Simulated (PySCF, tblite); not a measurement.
# C₆H₁₁BSi: geometry, infrared bands and NMR shifts

Aim: predict the infrared bands and NMR shifts of C₆H₁₁BSi (`B/C=C1/C=C[Si@@H]1CC`).

The runs use tblite 0.8.0 and PySCF 2.14.0, with density-fitted response routines of our own; the level of theory stands in each step. All values are computed, except where a source is named. Atoms count from 0, in the outputs and in this text.

**1. Starting geometry**

19 atoms, charge 0, multiplicity 1; geometry from: force field or distance geometry start.

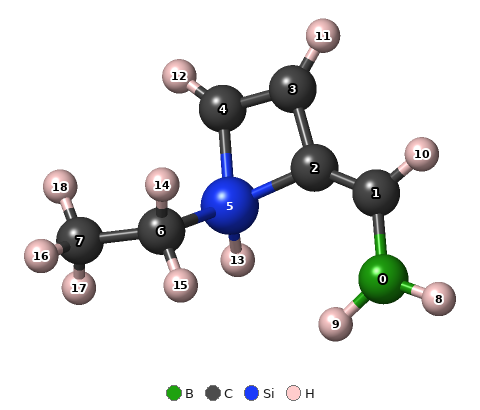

The starting geometry (boron green, carbon dark grey, silicon blue, hydrogen pink), atoms numbered.

**2. Geometry optimisation with GFN2-xTB**

Job settings and geometry (Å):

```
{"job": {"kind": "relax", "xc": "GFN2-xTB", "basis": "xTB"}, "charge": 0, "multiplicity": 1}
B     -2.432100    -1.522500    -0.932100
C     -2.344800     0.039600    -0.786500
C     -1.345300     0.623800    -0.101800
C     -1.016300     2.084800     0.184300
C      0.137900     1.877600     0.923900
Si     0.055200     0.119800     0.778300
C      1.390900    -0.569900    -0.345200
C      2.740900    -0.606600     0.376000
H     -3.331500    -1.994100    -1.538600
H     -1.635400    -2.232800    -0.442800
H     -3.106800     0.645100    -1.239300
H     -1.532400     2.984100    -0.086000
H      0.836600     2.548100     1.406100
H     -0.210700    -0.590300     2.035600
H      1.463800     0.071600    -1.246500
H      1.098100    -1.599100    -0.635100
H      3.505400    -1.024600    -0.308200
H      2.674000    -1.262000     1.274300
H      3.042600     0.416600     0.676200
```

The run is started by

```sh
$ OMP_NUM_THREADS=1 python probes_run.py task.json out
```

The driver reads the jobs from task.json and runs them one after another.

Standard output:

```text
step      E/eV     max force
  0    -578.78648    7.100
  1    -579.31817    3.227
  2    -579.43648    1.218
  3    -579.49014    0.722
  4    -579.53999    0.692
  5    -579.60207    0.727
  6    -579.64291    0.516
  7    -579.66661    0.371
  8    -579.68011    0.256
  9    -579.69382    0.395
 10    -579.70827    0.362
 11    -579.72025    0.224
 12    -579.72725    0.178
 13    -579.73214    0.181
 14    -579.73735    0.196
 15    -579.74318    0.183
 16    -579.74854    0.167
 17    -579.75272    0.134
 18    -579.75597    0.139
 19    -579.75854    0.130
 20    -579.76055    0.094
 21    -579.76215    0.108
 22    -579.76366    0.120
 23    -579.76550    0.130
 24    -579.76783    0.139
 25    -579.77050    0.120
 26    -579.77320    0.144
 27    -579.77565    0.118
 28    -579.77761    0.128
 29    -579.77893    0.090
 30    -579.77975    0.066
 31    -579.78038    0.062
 32    -579.78105    0.082
 33    -579.78178    0.088
 34    -579.78242    0.077
 35    -579.78285    0.045
 36    -579.78312    0.053
 37    -579.78335    0.055
 38    -579.78359    0.047
 39    -579.78384    0.040
 40    -579.78409    0.047
 41    -579.78437    0.055
 42    -579.78467    0.050
 43    -579.78496    0.042
 44    -579.78520    0.036
 45    -579.78542    0.044
 46    -579.78568    0.052
 47    -579.78603    0.052
 48    -579.78642    0.061
 49    -579.78681    0.053
 50    -579.78717    0.047
 51    -579.78747    0.048
 52    -579.78772    0.035
 53    -579.78791    0.027
 54    -579.78804    0.026
 55    -579.78813    0.026
 56    -579.78820    0.021
 57    -579.78826    0.016
 58    -579.78833    0.019
 59    -579.78841    0.026
 60    -579.78851    0.023
 61    -579.78858    0.017
 62    -579.78863    0.014
 63    -579.78867    0.017
 64    -579.78872    0.020
 65    -579.78878    0.020
 66    -579.78885    0.022
 67    -579.78893    0.025
 68    -579.78903    0.026
 69    -579.78912    0.023
 70    -579.78919    0.015
 71    -579.78921    0.011
 72    -579.78923    0.012
 73    -579.78925    0.011
 74    -579.78928    0.012
 75    -579.78930    0.009
```

Relaxation path: (not every step is listed)

```
step  energy from step 0 (eV)  largest force (eV/Å)
   0                   0.0000                7.0997
   1                  -0.5317                3.2270
   2                  -0.6500                1.2177
   3                  -0.7037                0.7219
   4                  -0.7535                0.6919
   5                  -0.8156                0.7272
   6                  -0.8564                0.5162
   7                  -0.8801                0.3706
   8                  -0.8936                0.2565
  14                  -0.9509                0.1961
  20                  -0.9741                0.0944
  26                  -0.9867                0.1442
  32                  -0.9946                0.0822
  38                  -0.9971                0.0468
  44                  -0.9987                0.0355
  50                  -1.0007                0.0466
  56                  -1.0017                0.0205
  62                  -1.0022                0.0139
  68                  -1.0026                0.0258
  70                  -1.0027                0.0147
  71                  -1.0027                0.0110
  72                  -1.0027                0.0124
  73                  -1.0028                0.0108
  74                  -1.0028                0.0117
  75                  -1.0028                0.0094
```

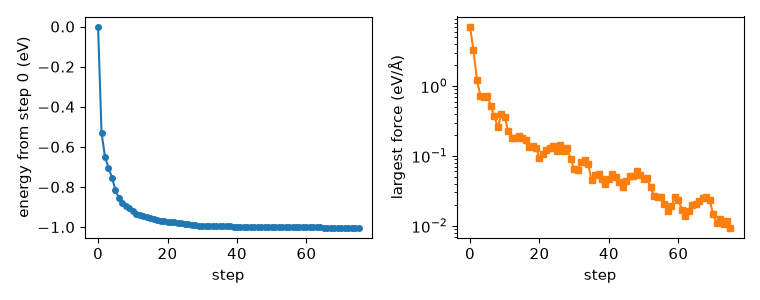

Energy and largest force along the relaxation.

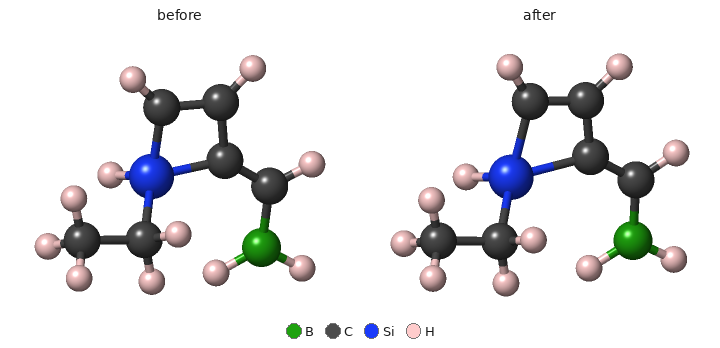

Before and after, at one scale.

Distances of close pairs at the start and the end, largest changes first:

```
  bond  before (Å)  after (Å)  change (Å)
C2–Si5       1.729      1.912      +0.183
C4–Si5       1.766      1.907      +0.141
 C2–C3       1.525      1.454      -0.070
 B0–C1       1.571      1.527      -0.044
 C3–C4       1.386      1.348      -0.039
C7–H17       1.114      1.087      -0.027
Si5–C6       1.877      1.900      +0.024
C7–H18       1.108      1.087      -0.021
```

The final coordinates are the input of the step that follows.

**3. Vibrational analysis with GFN2-xTB**

Job settings and geometry (Å):

```
{"job": {"kind": "ir", "xc": "GFN2-xTB", "basis": "xTB"}, "charge": 0, "multiplicity": 1}
B     -2.613052    -1.419158    -1.010034
C     -2.479212     0.082287    -0.764679
C     -1.438820     0.629283    -0.107860
C     -1.142523     2.018205     0.204782
C      0.029266     1.962706     0.868284
Si     0.165648     0.063458     0.764563
C      1.560647    -0.666525    -0.299421
C      2.906883    -0.667179     0.417594
H     -3.525809    -1.852134    -1.602658
H     -1.785924    -2.140734    -0.598348
H     -3.237930     0.773292    -1.129221
H     -1.745382     2.876548    -0.052261
H      0.577620     2.799235     1.271842
H      0.025832    -0.650312     2.038714
H      1.650068    -0.108027    -1.232734
H      1.303908    -1.689905    -0.575174
H      3.681417    -1.103025    -0.211373
H      2.851804    -1.245223     1.336991
H      3.205758     0.346459     0.673529
```

Standard output:

```text
mode    cm-1     km/mol
  1      39.0      0.09
  2      70.0      0.07
  3      99.9      0.68
  4     151.2      0.92
  5     159.6      1.39
  6     216.4      2.08
  7     219.2      0.08
  8     244.6      0.82
  9     275.9      1.22
 10     418.4      2.41
 11     466.4     22.60
 12     528.5     38.62
 13     551.0     24.64
 14     606.0     66.60
 15     642.9     81.48
 16     715.6     59.46
 17     734.4     37.48
 18     776.6     61.95
 19     788.7    125.46
 20     813.6     37.89
 21     850.2     38.57
 22     868.3     63.36
 23     904.4     36.90
 24     980.8     12.94
 25    1020.2      6.40
 26    1033.5      8.54
 27    1060.8     10.83
 28    1075.3     20.90
 29    1094.9      2.87
 30    1208.4     90.69
 31    1236.0      4.51
 32    1254.2      4.89
 33    1286.9      2.35
 34    1297.1     53.66
 35    1418.3      0.38
 36    1475.8      1.03
 37    1510.2      1.65
 38    1512.4      2.96
 39    1531.3     12.83
 40    1631.4    124.38
 41    2219.2    339.48
 42    2613.0    146.24
 43    2644.3    199.74
 44    2971.9     95.02
 45    2973.1     36.56
 46    2988.4     19.22
 47    3016.5     49.69
 48    3032.7     48.97
 49    3039.3     29.09
 50    3058.4     48.51
 51    3079.1     96.14
```

The strongest bands and the atoms that carry them (share of the mass-weighted mode):

```
cm⁻¹  km/mol                                atoms
 789   125.5                    Si5 36 %, C4 15 %
1208    90.7  H8 32 %, B0 25 %, H9 23 %, H10 13 %
1631   124.4                     C2 54 %, C1 40 %
2219   339.5                             H13 97 %
2613   146.2                     H9 71 %, H8 25 %
2644   199.7            H8 67 %, H9 22 %, B0 11 %
2972    95.0                             H10 92 %
3079    96.1                   H12 72 %, H11 19 %
```

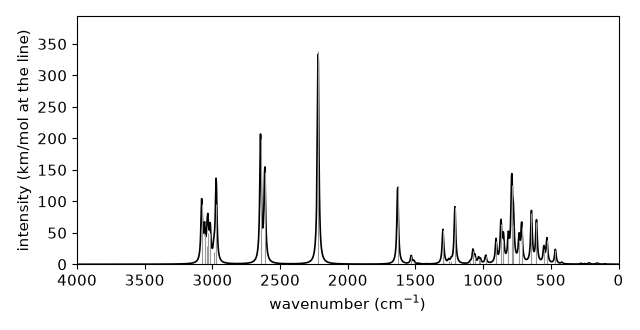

The infrared spectrum from these modes, unscaled. Lines are broadened to a width of 14 cm⁻¹ (Lorentzian).

**4. Shielding tensors: PBE0/pcSseg-1**

The job, as its differences from that of step 3:

```diff
@@ -1,2 +1,2 @@
-{"job": {"kind": "ir", "xc": "GFN2-xTB", "basis": "xTB"}, "charge": 0, "multiplicity": 1}
+{"job": {"kind": "nmr", "xc": "PBE0", "basis": "pcSseg-1"}, "charge": 0, "multiplicity": 1}
 B     -2.613052    -1.419158    -1.010034
```

Level: GIAO PBE0/pcSseg-1 NMR shielding, non-relativistic, gas phase.

Standard output:

```text
coarse grid: 16048 points
cycle   1  E = -548.9282279801  dE =  8.125e-01  |g| = 4.599e-01  |ddm| = 3.917e+00
cycle   2  E = -548.9194854246  dE =  8.743e-03  |g| = 5.022e-01  |ddm| = 9.485e-01
cycle   3  E = -548.9876406972  dE = -6.816e-02  |g| = 8.772e-02  |ddm| = 5.352e-01
cycle   4  E = -548.9891992941  dE = -1.559e-03  |g| = 4.461e-02  |ddm| = 1.176e-01
cycle   5  E = -548.9897343603  dE = -5.351e-04  |g| = 1.116e-02  |ddm| = 5.301e-02
cycle   6  E = -548.9897728417  dE = -3.848e-05  |g| = 1.997e-03  |ddm| = 1.294e-02
cycle   7  E = -548.9897737240  dE = -8.823e-07  |g| = 8.840e-04  |ddm| = 2.815e-03
final grid: 149480 points
cycle   8  E = -549.0366061224  dE = -3.662e-05  |g| = 8.455e-03  |ddm| = 3.141e-02
cycle   9  E = -549.0365980978  dE =  8.025e-06  |g| = 1.005e-02  |ddm| = 1.756e-02
cycle  10  E = -549.0366252785  dE = -2.718e-05  |g| = 1.591e-03  |ddm| = 1.030e-02
cycle  11  E = -549.0366259498  dE = -6.713e-07  |g| = 3.376e-04  |ddm| = 1.697e-03
cycle  12  E = -549.0366259772  dE = -2.739e-08  |g| = 8.918e-05  |ddm| = 3.396e-04
cycle  13  E = -549.0366259789  dE = -1.679e-09  |g| = 3.993e-05  |ddm| = 1.135e-04
cycle  14  E = -549.0366259793  dE = -3.956e-10  |g| = 1.365e-05  |ddm| = 4.983e-05
converged SCF energy = -549.0366259793

GIAO shielding tensors (ppm)
atom      isotropic    diamagn.    paramagn.     s11        s22        s33       span
  0 B       31.423     194.326    -162.903    -23.354     -9.799    127.422    150.776
  1 C       41.662     253.291    -211.629    -54.689      7.393    172.282    226.971
  2 C      -13.850     262.695    -276.545   -111.811    -49.660    119.920    231.731
  3 C       16.259     257.532    -241.273    -88.378      4.445    132.710    221.088
  4 C       10.664     260.177    -249.513   -107.260    -24.100    163.352    270.611
  5 Si     354.039     881.421    -527.382    303.057    374.661    384.400     81.343
  6 C      175.828     254.376     -78.549    172.094    174.865    180.524      8.430
  7 C      176.972     244.905     -67.933    170.956    172.101    187.859     16.903
  8 H       24.837      30.016      -5.179     20.446     26.493     27.572      7.127
  9 H       25.267      32.027      -6.760     18.300     27.861     29.640     11.340
 10 H       24.210      30.843      -6.633     21.207     24.057     27.364      6.157
 11 H       23.787      32.835      -9.048     22.077     23.814     25.471      3.395
 12 H       23.564      32.020      -8.456     19.033     25.220     26.440      7.407
 13 H       26.410      29.762      -3.351     24.207     24.801     30.224      6.017
 14 H       30.746      33.291      -2.545     26.241     29.635     36.362     10.120
 15 H       30.475      32.695      -2.220     25.140     29.401     36.885     11.745
 16 H       30.184      26.914       3.270     25.132     27.622     37.798     12.666
 17 H       30.612      28.365       2.247     26.338     28.746     36.752     10.413
 18 H       30.652      28.810       1.842     25.812     29.291     36.854     11.042
```

Run time: 29 s. Hardware: 1 thread of AMD EPYC 7B13, shared host; peak memory 0.88 GiB.

Shifts follow as δ = σ(reference) − σ, with reference shieldings (ppm) from runs at the same level and on the same kind of geometry: 1H TMS 31.72, 13C TMS 186.9, 29Si TMS 349.2, 11B BF3·OEt2 100.1. The references are single molecules in the gas phase. Atoms listed in one row are averaged.

```
        atoms                                                environment  σ (ppm)  δ (ppm)  δ scaled to CDCl3
           C2                            fully substituted alkene carbon    -13.8    200.8              194.0
           C4                                                  alkene CH     10.7    176.3              170.1
           C3                                                  alkene CH     16.3    170.7              164.7
           C1                                                  alkene CH     41.7    145.3              139.9
           C6                                       sp3 CH2 bonded to Si    175.8     11.1                8.9
           C7                                              methyl carbon    177.0     10.0                7.8
          H12                                   hydrogen on an alkene CH    23.56     8.15               7.79
          H11                                   hydrogen on an alkene CH    23.79     7.93               7.58
          H10                                   hydrogen on an alkene CH    24.21     7.51               7.18
       H8, H9                            hydrogen on a boron bonded to C    25.05     6.67                  –
          H13  hydrogen on a silicon bonded to 3 C, in a 4-membered ring    26.41     5.31                  –
          H15                        hydrogen on an sp3 CH2 bonded to Si    30.48     1.24               1.28
H16, H17, H18                                hydrogen on a methyl carbon    30.48     1.23               1.27
          H14                        hydrogen on an sp3 CH2 bonded to Si    30.75     0.97               1.02
           B0                                     boron bonded to C, 2 H     31.4     68.6                  –
          Si5             silicon bonded to 3 C, H, in a 4-membered ring    354.0     -4.9                  –
```

The scaled column applies a straight-line fit of computed shieldings to shifts measured in CDCl3 (root-mean-square error 0.16 ppm for H, 1.9 ppm for C).

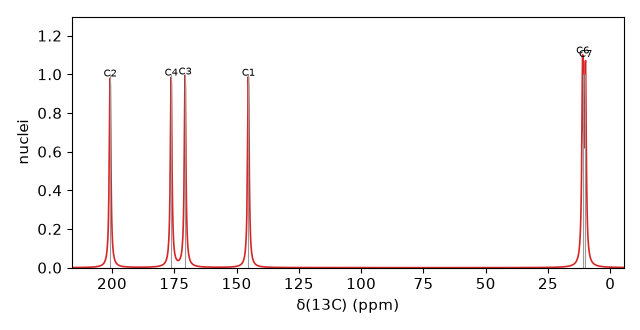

13C lines at the computed shifts, without couplings. Lines are broadened to a width of 0.76 ppm (Lorentzian).

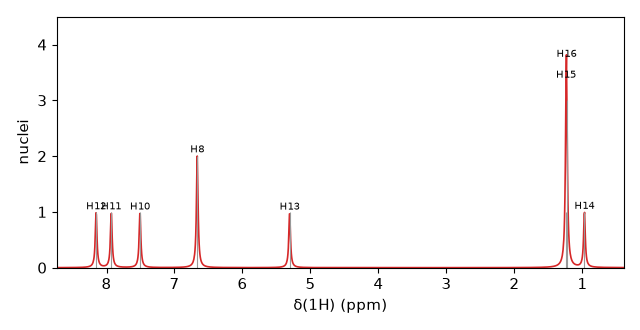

1H lines at the computed shifts, without couplings. Lines are broadened to a width of 0.03 ppm (Lorentzian).

Charges from the same density, by scheme (e):

```
atoms  Mulliken    IAO  Hirshfeld  ESP fit
   B0      0.17  -0.02       0.10     0.24
   C1     -0.24  -0.29      -0.14    -0.29
   C2     -0.38  -0.16      -0.05    -0.11
   C3     -0.05  -0.12      -0.03    -0.04
   C4     -0.34  -0.39      -0.12    -0.40
  Si5      0.91   0.88       0.37     0.53
   C6     -0.57  -0.54      -0.15    -0.06
   C7     -0.30  -0.41      -0.12    -0.26
```

ESP fit charges:

B0 0.24; C1 -0.29; C2 -0.11; C3 -0.04; C4 -0.40; Si5 0.53; C6 -0.06; C7 -0.26; H8 -0.11; H9 -0.13; H10 0.13; H11 0.14; H12 0.18; H13 -0.11; H14 0.03; H15 0.04; H16 0.08; H17 0.06; H18 0.07

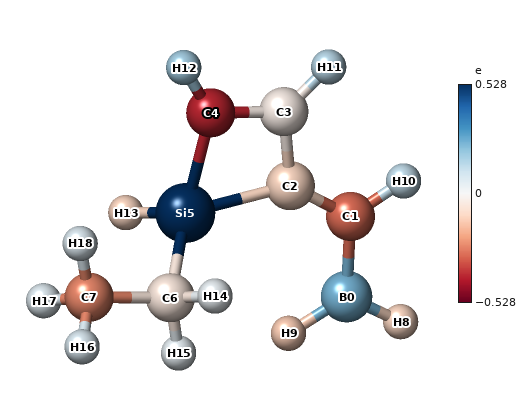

ESP fit charges, as colours on the atoms.

Mayer bond orders: B0–C1 1.11, C1–C2 1.67, C2–C3 1.08, C3–C4 1.71, C4–Si5 0.88, Si5–C6 0.93, C6–C7 1.05, Si5–C2 0.82.

Ring of atoms C2, C3, C4, Si5: NICS(0) 5.4, NICS(1) -2.5, NICS(1)zz 2.2 ppm (means of both faces).

**5. What came out**

```
                                                              quantity                                               value
                             strongest single infrared mode (GFN2-xTB)                               2219 cm⁻¹, 339 km/mol
                                          zero-point energy (GFN2-xTB)                                       92.1 kcal/mol
                                13C shifts against TMS (PBE0/pcSseg-1)          200.8, 176.3, 170.7, 145.3, 11.1, 10.0 ppm
1H shifts against TMS (PBE0/pcSseg-1, means over atoms taken as alike)  8.15, 7.93, 7.51, 6.67, 5.31, 1.24, 1.23, 0.97 ppm
                           11B shifts against BF3·OEt2 (PBE0/pcSseg-1)                                            68.6 ppm
                               29Si shifts against TMS (PBE0/pcSseg-1)                                            -4.9 ppm
```

The optimisation took 75 steps and gained 1.003 eV; among the close pairs (by a distance rule), C2–Si5 changed most, from 1.729 to 1.912 Å. No mode is imaginary among the 51: a minimum at this level. The strongest single mode, at 2219 cm⁻¹, moves mainly H13. GFN2-xTB is a fitted tight-binding method: band positions and strengths are rough. Its intensities can rank the bands wrongly. At PBE0/pcSseg-1: The widest tensor belongs to C4: span 271 ppm, with a paramagnetic part of -250 ppm.
